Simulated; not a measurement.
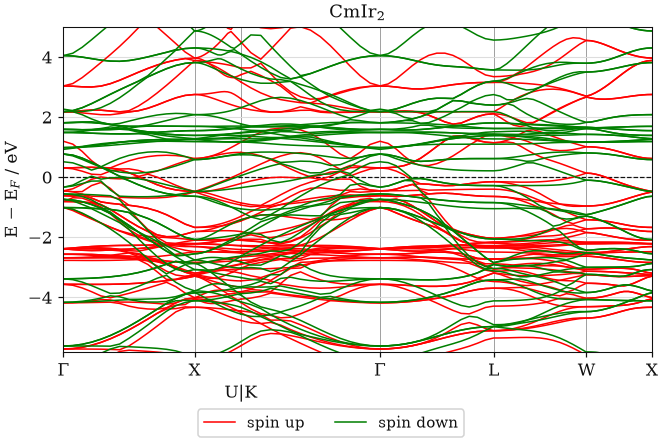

Band structure. Energies are counted from the Fermi level.

This input was run:

```
crystal:
  lattice:
    - [0.0, 3.8129823508, 3.8129823508]
    - [3.8129823508, 0.0, 3.8129823508]
    - [3.8129823508, 3.8129823508, 0.0]
  atoms:
    - { symbol: Cm, position: [0.75, 0.75, 0.75], spin: 7.4 }
    - { symbol: Cm, position: [0.5, 0.5, 0.5], spin: 7.4 }
    - { symbol: Ir, position: [0.125, 0.125, 0.125] }
    - { symbol: Ir, position: [0.625, 0.125, 0.125] }
    - { symbol: Ir, position: [0.125, 0.625, 0.125] }
    - { symbol: Ir, position: [0.125, 0.125, 0.625] }
basis:
  ecutwfc: 420
  ecutrho_ratio: 4
kpoints:
  mp_grid: { grid: [8, 8, 8] }
  band_path:
    path:
      - [[0.0, 0.0, 0.0], [0.5, 0.0, 0.5], [0.625, 0.25, 0.625]]
      - [[0.375, 0.375, 0.75], [0.0, 0.0, 0.0], [0.5, 0.5, 0.5], [0.5, 0.25, 0.75], [0.5, 0.0, 0.5]]
    npoints: 14
hamiltonian:
  xc: pbe
scf:
  occupations: { method: gaussian, width: 0.05 }
  lower_state_search: "off"
  n_extra_bands: 43
output:
  forces: true
  stress: true
  eigenvalues: true
  populations: true
  hubbard: { sites: [{ species: Cm, l: f }] }
  dos: { projected: true, de: 0.02, nscf_kmesh: { grid: [12, 12, 12] } }
  bader: true
  write_density: true
  write_potential: true
  elf: true
  volumetric_format: npy
magnetization:
  spin_polarized: true
checkpoint:
  read: start.run
  write: ck
  compress: false
  write_wavefunctions: false
  write_every: 100000
```

Launched with:
```bash
dft run input.yaml --threads 4 --pin off --max-ram 8192MiB --backend cpu --events-out ev --progress --plain --runs-dir out
```

Does this material conduct, going by its bands?

A metal: bands cross the Fermi level along this path.

Which levels at W lie nearest to the Fermi level?

At W the nearest levels lie 0.10 eV below and 0.13 eV above the Fermi level.

Are there flat bands near the Fermi level?

4 bands within 1.5 eV of the Fermi level are narrower than 0.3 eV along the path; they lie between 0.9 and 1.6 eV and signal localised states.

The run may have settled in a state above the lowest, so this need not be the ground state. Spin-orbit coupling is left out, which matters for Cm and Ir.

Timing: a run of the calculation behind this (6 atoms in its input, 2 SCF iterations) took 42 s on 4 threads of Arm Neoverse V2, with a peak memory of 1.3 GiB. The host was shared with other jobs. The program was a development build.
